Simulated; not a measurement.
## Electronic structure of FH4O2Si2 (SMILES O[Si](O)(F)[SiH2]) (doublet) in real space

Input file:

```
crystal:
  periodic: [false, false, false]
  atoms:
    - {symbol: O, position_ang: [-0.218294, 1.740091, -0.502814]}
    - {symbol: Si, position_ang: [0.000473, 0.119840, -0.520118]}
    - {symbol: O, position_ang: [1.568529, -0.139649, -0.855568]}
    - {symbol: F, position_ang: [-0.929604, -0.491636, -1.668590]}
    - {symbol: Si, position_ang: [-0.627891, -0.923519, 1.452519]}
    - {symbol: H, position_ang: [-1.115964, 2.075995, -0.512982]}
    - {symbol: H, position_ang: [2.011631, 0.477586, -1.442545]}
    - {symbol: H, position_ang: [-0.743465, -2.403009, 1.382145]}
    - {symbol: H, position_ang: [0.143084, -0.502000, 2.650954]}
basis:
  gaussian: {orbitals: def2-TZVPP}
magnetization: {spin_polarized: true, initial_magnetization: 1}
hamiltonian: {xc: pbe0, dispersion: d4}
output: {orbitals: {seedname: orbitals}}
```

Command:

```sh
dft run in.yaml --threads 2 --pin off --events-out ev --progress --plain --max-ram 20480MiB --backend cpu
```

Geometry: PBE0-D4/def2-TZVP.

Level of theory: UKS PBE0-D4/def2-TZVPP.

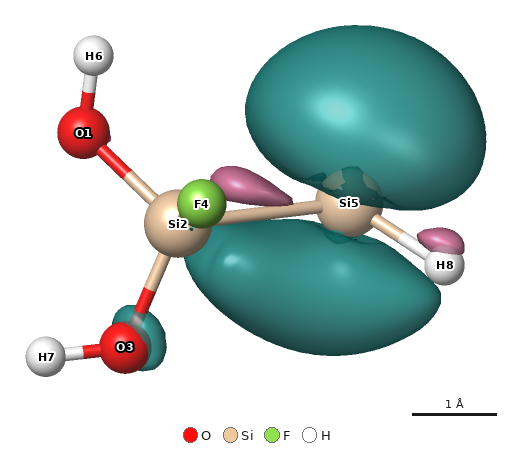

Figure 1. Isosurfaces of the spin density (α minus β) at +0.015 (teal) and −0.015 e/Å³ (pink), seen at a tilt.

**Which atoms carry the spin?**

The unpaired spin (1 electron) lies mostly on Si5 (about 0.8) and Si2 (about 0.1), in electrons by Hirshfeld's partition.

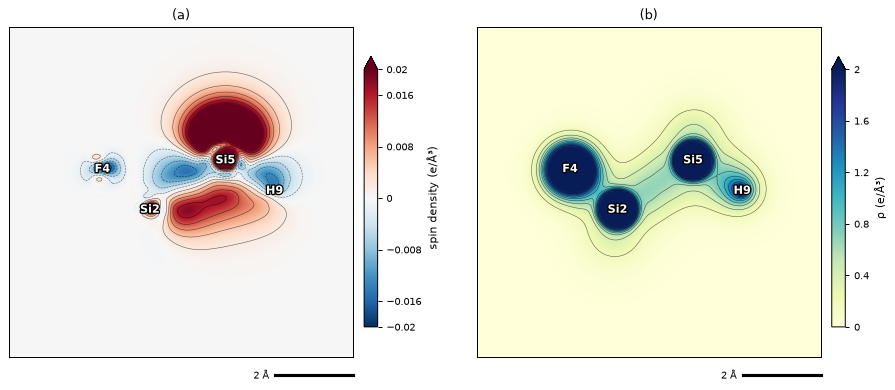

Figure 2. (a) spin density (α minus β); (b) electron density on the plane of atoms Si2, Si5 and H9.

**Describe what can be read from this map.**

Atoms in the plane: Si, F and H. Si–F (1.60 Å): the density is about 1.2 e/Å³ at the midpoint. Si–Si (2.32 Å): ρ at the midpoint is about 0.67 e/Å³. Si–H (1.49 Å): the density is about 0.8 e/Å³ at the midpoint.

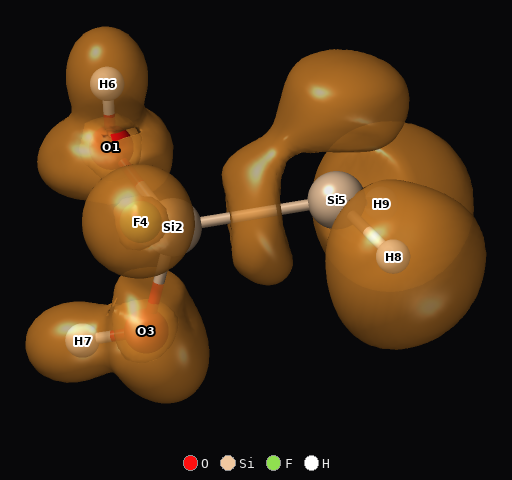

Figure 3. Isosurface of the ELF at 0.75 (orange), seen across its widest extent. Only the valence region is drawn (cores and ρ < 0.01 e/Å³ removed).

**Where are the electrons localised?**

The ELF exceeds this value in two regions around hydrogen nuclei, one region on Si in which the atom's valence shell and bonds are merged, one region wrapped around F (its lone pairs, merged into a ring or cap) and two joined regions spread over several atoms (H, O), in which their bonds and any lone pairs are merged. Along the contacts the grid gives the following. Si–F (1.60 Å): the ELF peaks at about 0.85 in the valence shell of F, 0.6 Å from its nucleus, and is about 0.55 at the midpoint. Si–O (1.62 Å): the ELF peaks at about 0.90 between the atoms; a short, strongly polar bond.

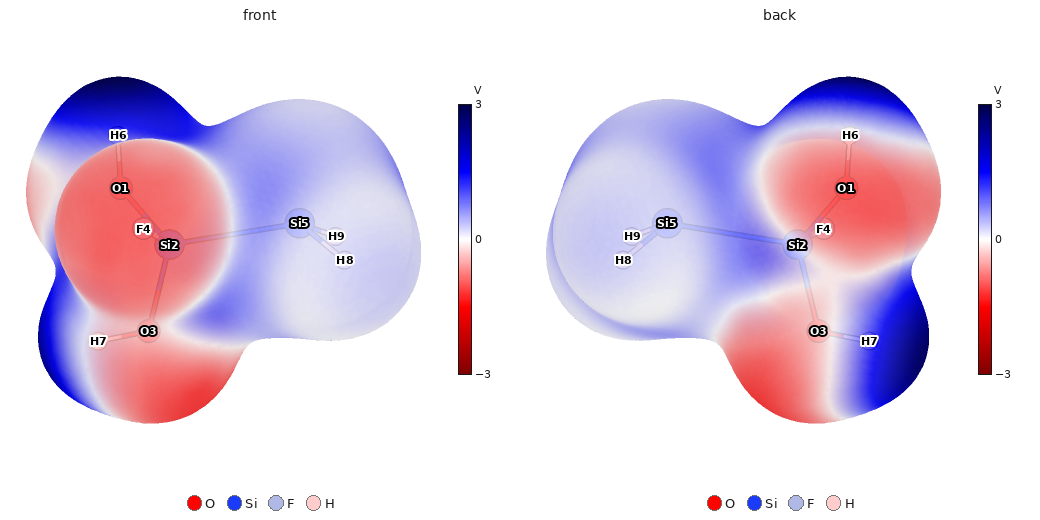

Figure 4. The molecular electrostatic potential painted on the density surface at 0.002 e/bohr³, seen from the front and from behind; red is negative and blue positive.

**Describe the electrostatic potential map.**

The most negative region (about −1.2 V) lies over O3, the most positive (about +2.9 V) over H6. O3 is a likely acceptor of a hydrogen bond.

A run of the PBE0-D4/def2-TZVPP single point behind this (9 atoms in its input) took 7.5 s (wall time) on 2 threads of AMD EPYC 7R13. The host was shared, and the program was a development build.
